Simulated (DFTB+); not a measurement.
# C6H12 (trans-4-Methyl-2-pentene) at DFTB2-D4

Aim: the energy change on altering one bond length of C6H12 (trans-4-Methyl-2-pentene) at DFTB2-D4, from 2 runs. 

The calculation is run with DFTB+ 25.1.

8 further runs of the same task are left out: 1 that didn't finish, 7 set aside as unsound or not needed.

## Step 1: The system as given

C6H12 has 18 atoms, charge 0, and is taken as a singlet. As SMILES, `C/C=C/C(C)C`. Geometry: relaxed at GFN2-xTB. This is one conformer, not always the lowest.

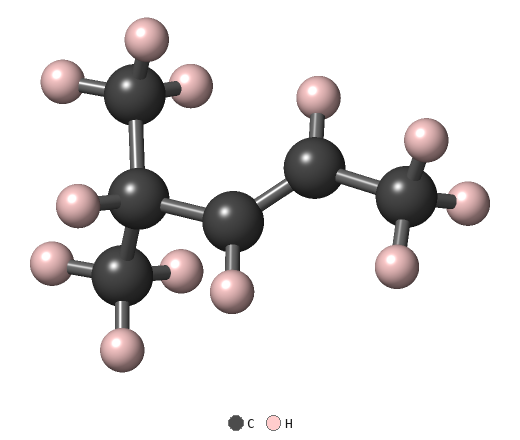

The structure, seen from a chosen angle (carbon dark grey, hydrogen pink).

## Step 2: Energy and forces at DFTB2-D4

Input file input.xyz:

```xyz
18

C      2.774070     0.501090     0.198060
C      1.291930     0.458030     0.378440
C      0.519380    -0.521910    -0.057540
C     -0.974860    -0.628490     0.065900
C     -1.595590    -0.573630    -1.334620
C     -1.599080     0.436580     0.961970
H      3.132210    -0.387410    -0.316730
H      3.057610     1.380040    -0.381370
H      3.270930     0.571250     1.165750
H      0.873910     1.303560     0.906190
H      0.974410    -1.351210    -0.587700
H     -1.199180    -1.613970     0.495840
H     -1.390140     0.390110    -1.795990
H     -1.181870    -1.353600    -1.969960
H     -2.673570    -0.708790    -1.279510
H     -1.452880     1.427930     0.539550
H     -1.158440     0.408940     1.955770
H     -2.668840     0.261510     1.055960
```

Input file dftb_in.hsd:

```
Geometry = xyzFormat {
  <<< "input.xyz"
}

Hamiltonian = DFTB {
  SCC = Yes
  SlaterKosterFiles = Type2FileNames {
    Prefix = "slakos/"
    Separator = ""
    Suffix = ".spl"
    LowerCaseTypeName = Yes
  }
  MaxAngularMomentum = {
    C = "p"
    H = "s"
  }
  Charge = 0
  SCCTolerance = 1e-08
  MaxSCCIterations = 300
  Filling = Fermi {
    Temperature [Kelvin] = 300
  }
  SpinPolarisation = Colinear {
    UnpairedElectrons = 0
  }
  SpinConstants = {
    ShellResolvedSpin = No
    C = -0.023
    H = -0.072
  }
  Dispersion = DftD4 {
    s6 = 1.0
    s8 = 1.2916225
    s9 = 0.0
    a1 = 0.5965326
    a2 = 4.8778602
  }
}

Analysis = {
  PrintForces = Yes
}

Options = {
  WriteResultsTag = Yes
}

InputVersion = 25.1
```

The run is started by

```sh
$ dftb+ > run.log
```

The log of the run:

```text
|  DFTB+ development version (commit: a23bfb2)

Reading input file 'dftb_in.hsd'
Parser version: 14

--------------------------------------------------------------------------------
Reading SK-files:
./slakos/cc.spl
./slakos/ch.spl
./slakos/hh.spl
Done.

Processed input in HSD format written to 'dftb_pin.hsd'

Starting initialization...
--------------------------------------------------------------------------------
OpenMP threads:              1
Chosen random seed:          1501582909
Current stacksize:           unlimited
Mode:                        Static calculation
Self consistent charges:     Yes
SCC-tolerance:                 0.100000E-07
Max. scc iterations:                    300
Shell resolved Hubbard:      No
Spin polarisation:           Yes
Nr. of up electrons:            18.000000
Nr. of down electrons:          18.000000
Periodic boundaries:         No
Electronic solver:           Relatively robust
Mixer:                       Broyden mixer
Mixing parameter:                  0.200000
Nr. of chrg. vec. in memory:            300
Max. SCC-cycles:                        300
Electronic temperature:              0.950045E-03 H      0.258520E-01 eV
Initial charges:             Set automatically (system chrg:   0.000E+00)
Included shells:             C:  s, p
                             H:  s
Using DFT-D4 dispersion corrections
Spin coupling constants:     C   1(s)-1(s):  -0.230000E-01
                             C   1(s)-2(p):  -0.230000E-01
                             C   2(p)-1(s):  -0.230000E-01
                             C   2(p)-2(p):  -0.230000E-01
                             H   1(s)-1(s):  -0.720000E-01
Extra options:
                             Mulliken analysis
                             Force calculation
Force type                   original

--------------------------------------------------------------------------------

***  Geometry step: 0

 iSCC Total electronic   Diff electronic      SCC error
    1   -0.15080530E+02    0.00000000E+00    0.49514838E+00
    2   -0.15083374E+02   -0.15080530E+02    0.38419387E-01
    3   -0.15084382E+02   -0.28438714E-02    0.27498285E-01
    4   -0.15085164E+02   -0.10081027E-02    0.50791507E-02
    5   -0.15085174E+02   -0.78137599E-03    0.13660083E-02
    6   -0.15085175E+02   -0.10461702E-04    0.61981078E-03
    7   -0.15085175E+02   -0.44691628E-06    0.53927205E-04
    8   -0.15085175E+02   -0.82809175E-07    0.28006665E-05
    9   -0.15085175E+02   -0.19099620E-08    0.14918725E-05
   10   -0.15085175E+02   -0.37800874E-11    0.32306692E-06
   11   -0.15085175E+02   -0.16111557E-11    0.55139289E-07
   12   -0.15085175E+02   -0.30198066E-13    0.62241742E-08

Total Energy:                      -14.8267710423 H         -403.4570 eV
Extrapolated to 0K:                -14.8267710423 H         -403.4570 eV
Total Mermin free energy:          -14.8267710423 H         -403.4570 eV
Force related energy:              -14.8267710423 H         -403.4570 eV

--------------------------------------------------------------------------------
--------------------------------------------------------------------------------
SCC                                    +       0.01 ( 83.5%)       0.01 ( 81.2%)
--------------------------------------------------------------------------------
Missing                                +       0.00 ( 16.5%)       0.00 ( 18.8%)
Total                                  =       0.02 (100.0%)       0.02 (100.0%)
--------------------------------------------------------------------------------
```

detailed.out:

```text
Fermi distribution function

Calculation with static geometry

********************************************************************************
 iSCC Total electronic   Diff electronic      SCC error
   12   -0.15085175E+02   -0.30198066E-13    0.62241742E-08
********************************************************************************

 Total charge:     0.00000000

 Atomic gross charges (e)
 Atom           Charge
    1      -0.16489110
    2      -0.08815312
    3      -0.10636103
    4       0.02227805
    5      -0.18992503
    6      -0.19117481
    7       0.06029602
    8       0.06277924
    9       0.06212856
   10       0.06835932
   11       0.06375384
   12       0.04480625
   13       0.06283269
   14       0.05793922
   15       0.05749373
   16       0.06151777
   17       0.06000139
   18       0.05631900

[... 178 lines left out ...]
Band energy:                        -7.1879141797 H         -195.5931 eV
[... 7 lines left out ...]
Band energy:                        -7.1879141797 H         -195.5931 eV
[... 5 lines left out ...]
Energy H0:                         -15.0906687789 H         -410.6380 eV
Energy SCC:                          0.0054941590 H            0.1495 eV
Energy SPIN:                         0.0000000000 H            0.0000 eV
Total Electronic energy:           -15.0851746199 H         -410.4885 eV
Repulsive energy:                    0.2646133468 H            7.2005 eV
Dispersion energy:                  -0.0062097692 H           -0.1690 eV
Total energy:                      -14.8267710423 H         -403.4570 eV
Extrapolated to 0:                 -14.8267710423 H         -403.4570 eV
Total Mermin free energy:          -14.8267710423 H         -403.4570 eV
Force related energy:              -14.8267710423 H         -403.4570 eV

Non-constrained calculation

SCC converged

Total Forces
    1     -0.013126223129     -0.002948759356      0.000285017293
    2      0.020518205248      0.010899540065      0.003602523575
    3     -0.015885834338     -0.011877523703     -0.003771228507
[... 14 lines of this table left out ...]
   18     -0.005915573120     -0.000334321288      0.000919379675

Maximal derivative component:        0.205182E-01 au

Dipole moment:   -0.01149976    0.01105922   -0.00626048 au
Dipole moment:   -0.02922948    0.02810975   -0.01591255 Debye
```

It took 0.06 s on 1 thread of Intel Xeon Platinum 8375C at 2.90GHz (Ice Lake), shared host.

## Step 3: The distorted shape

Input file dftb_in.hsd:

```
Geometry = {
  TypeNames = {
    "C" "H"
  }
  TypesAndCoordinates [Angstrom] = {
    1 2.707965 0.505237 0.048969
    1 1.225825 0.462177 0.229349
    1 0.453275 -0.517763 -0.206631
    1 -1.040965 -0.624343 -0.083191
    1 -1.661695 -0.569483 -1.483711
    1 -1.665185 0.440727 0.812879
    2 3.066105 -0.383263 -0.465821
    2 2.991505 1.384187 -0.530461
    2 3.204825 0.575397 1.016659
    2 0.807805 1.307707 0.757099
    2 0.908305 -1.347063 -0.736791
    2 -1.265285 -1.609823 0.346749
    2 -1.456245 0.394257 -1.945081
    2 -1.247975 -1.349453 -2.119051
    2 -2.739675 -0.704643 -1.428601
    2 -1.518985 1.432077 0.390459
    2 -1.158440 0.408940 1.955770
    2 -2.734945 0.265657 0.906869
  }
}
Hamiltonian = DFTB {
  SCC = Yes
  SlaterKosterFiles = Type2FileNames {
    Prefix = "slakos/"
    Separator = ""
    Suffix = ".spl"
    LowerCaseTypeName = Yes
  }
  MaxAngularMomentum = {
    C = "p"
    H = "s"
  }
  SCCTolerance = 1e-08
  MaxSCCIterations = 300
  Filling = Fermi {
    Temperature [K] = 300
  }
  SpinPolarisation = Colinear {
    UnpairedElectrons = 0
  }
  SpinConstants = {
    ShellResolvedSpin = No
    C = -0.023
    H = -0.072
  }
  Dispersion = DftD4 {
    s6 = 1.0
    s8 = 1.2916225
    s9 = 0.0
    a1 = 0.5965326
    a2 = 4.8778602
  }
}
Analysis = {
  PrintForces = Yes
}
Options = {
  WriteResultsTag = Yes
}
ParserOptions = {
  ParserVersion = 14
}
```

The run is started by

```sh
$ dftb+ > run.log
```

The log of the run:

```text
|  DFTB+ development version (commit: a23bfb2)

Reading input file 'dftb_in.hsd'
Parser version: 14

--------------------------------------------------------------------------------
Reading SK-files:
./slakos/cc.spl
./slakos/ch.spl
./slakos/hh.spl
Done.

Processed input in HSD format written to 'dftb_pin.hsd'

Starting initialization...
--------------------------------------------------------------------------------
OpenMP threads:              1
Chosen random seed:          1501582985
Current stacksize:           unlimited
Mode:                        Static calculation
Self consistent charges:     Yes
SCC-tolerance:                 0.100000E-07
Max. scc iterations:                    300
Shell resolved Hubbard:      No
Spin polarisation:           Yes
Nr. of up electrons:            18.000000
Nr. of down electrons:          18.000000
Periodic boundaries:         No
Electronic solver:           Relatively robust
Mixer:                       Broyden mixer
Mixing parameter:                  0.200000
Nr. of chrg. vec. in memory:            300
Max. SCC-cycles:                        300
Electronic temperature:              0.950045E-03 H      0.258520E-01 eV
[... 1 set-up line as earlier in the session ...]
Included shells:             C:  s, p
                             H:  s
Using DFT-D4 dispersion corrections
Spin coupling constants:     C   1(s)-1(s):  -0.230000E-01
                             C   1(s)-2(p):  -0.230000E-01
                             C   2(p)-1(s):  -0.230000E-01
                             C   2(p)-2(p):  -0.230000E-01
                             H   1(s)-1(s):  -0.720000E-01
Extra options:
                             Mulliken analysis
                             Force calculation
Force type                   original

--------------------------------------------------------------------------------

***  Geometry step: 0

 iSCC Total electronic   Diff electronic      SCC error
    1   -0.15053899E+02    0.00000000E+00    0.49019853E+00
    2   -0.15056662E+02   -0.15053899E+02    0.43042161E-01
    3   -0.15057699E+02   -0.27624569E-02    0.29844963E-01
    4   -0.15058498E+02   -0.10368236E-02    0.49627796E-02
    5   -0.15058507E+02   -0.79969992E-03    0.13642512E-02
    6   -0.15058508E+02   -0.92694931E-05    0.63801770E-03
    7   -0.15058508E+02   -0.41750269E-06    0.51297122E-04
    8   -0.15058508E+02   -0.84482389E-07    0.39287545E-05
    9   -0.15058508E+02   -0.15860842E-08    0.19247528E-05
   10   -0.15058508E+02   -0.60609295E-11    0.35415148E-06
   11   -0.15058508E+02   -0.16644464E-11    0.76745388E-07
   12   -0.15058508E+02   -0.60396133E-13    0.67087262E-08

Total Energy:                      -14.8167830213 H         -403.1852 eV
Extrapolated to 0K:                -14.8167830213 H         -403.1852 eV
Total Mermin free energy:          -14.8167830213 H         -403.1852 eV
Force related energy:              -14.8167830213 H         -403.1852 eV

--------------------------------------------------------------------------------
--------------------------------------------------------------------------------
SCC                                    +       0.01 ( 82.7%)       0.01 ( 81.2%)
--------------------------------------------------------------------------------
Missing                                +       0.00 ( 17.3%)       0.00 ( 18.8%)
Total                                  =       0.02 (100.0%)       0.02 (100.0%)
--------------------------------------------------------------------------------
```

detailed.out:

```text
Fermi distribution function

Calculation with static geometry

********************************************************************************
 iSCC Total electronic   Diff electronic      SCC error
   12   -0.15058508E+02   -0.60396133E-13    0.67087262E-08
********************************************************************************

 Total charge:     0.00000000

 Atomic gross charges (e)
 Atom           Charge
    1      -0.16505424
    2      -0.08709636
    3      -0.10639171
    4       0.02209469
    5      -0.18965227
    6      -0.16747739
    7       0.06026317
    8       0.06274107
    9       0.06249270
   10       0.06927368
   11       0.06362412
   12       0.04608942
   13       0.06308512
   14       0.05920680
   15       0.05769790
   16       0.06372544
   17       0.02678610
   18       0.05859176

[... 178 lines left out ...]
Band energy:                        -7.1838688645 H         -195.4830 eV
[... 7 lines left out ...]
Band energy:                        -7.1838688645 H         -195.4830 eV
[... 5 lines left out ...]
Energy H0:                         -15.0638345610 H         -409.9078 eV
Energy SCC:                          0.0053265801 H            0.1449 eV
Energy SPIN:                         0.0000000000 H            0.0000 eV
Total Electronic energy:           -15.0585079809 H         -409.7629 eV
Repulsive energy:                    0.2479354801 H            6.7467 eV
Dispersion energy:                  -0.0062105205 H           -0.1690 eV
Total energy:                      -14.8167830213 H         -403.1852 eV
Extrapolated to 0:                 -14.8167830213 H         -403.1852 eV
Total Mermin free energy:          -14.8167830213 H         -403.1852 eV
Force related energy:              -14.8167830213 H         -403.1852 eV

Non-constrained calculation

SCC converged

Total Forces
    1     -0.013147913249     -0.003000344551      0.000306794697
    2      0.020471984264      0.010969903744      0.003594356754
    3     -0.015566582185     -0.011930159054     -0.004059493853
[... 14 lines of this table left out ...]
   18     -0.006428163783     -0.000664034893      0.003109264039

Maximal derivative component:        0.544612E-01 au

Dipole moment:   -0.02769043    0.00818255   -0.07392877 au
Dipole moment:   -0.07038205    0.02079796   -0.18790821 Debye
```

Wall time 0.06 s (1 thread of Intel Xeon Platinum 8375C at 2.90GHz (Ice Lake), shared host).

## Step 4: Outcome

Level: DFTB2-D4.

| quantity | value |
| --- | --- |
| first shape: total energy | -14.82677 Eh |
| first shape: dipole moment | 0.04 D |
| first shape: HOMO energy | -6.28 eV |
| first shape: LUMO energy | -0.40 eV |
| first shape: HOMO–LUMO gap | 5.89 eV |
| first shape: dispersion energy | -16.30 kJ/mol |
| first shape: largest force on an atom | 1.209 eV/Å |
| distorted shape: total energy | -14.81678 Eh |
| distorted shape: dipole moment | 0.20 D |
| distorted shape: HOMO energy | -6.29 eV |
| distorted shape: LUMO energy | -0.40 eV |
| distorted shape: HOMO–LUMO gap | 5.89 eV |
| distorted shape: dispersion energy | -16.31 kJ/mol |
| distorted shape: largest force on an atom | 3.073 eV/Å |
| energy change with the C6–H17 bond stretched from 1.087 to 1.251 Å | 0.272 eV |

**Reading.** With the C6–H17 bond stretched from 1.087 to 1.251 Å the energy rises by 0.27 eV (26.2 kJ/mol). The first shape isn't relaxed at this level, so the change isn't measured from a minimum. The largest force (first shape) is 1.21 eV/Å: the shape isn't a stationary point for this species at this level. The dipole (first shape) comes from point charges on the atoms alone, without atomic dipoles, so it is partial. Mulliken charges (first shape) run from -0.19 on C6 to +0.07 on H10. The dipole (distorted shape) comes from point charges on the atoms alone, without atomic dipoles, so it is partial. Mulliken charges (distorted shape) run from -0.19 on C5 to +0.07 on H10.
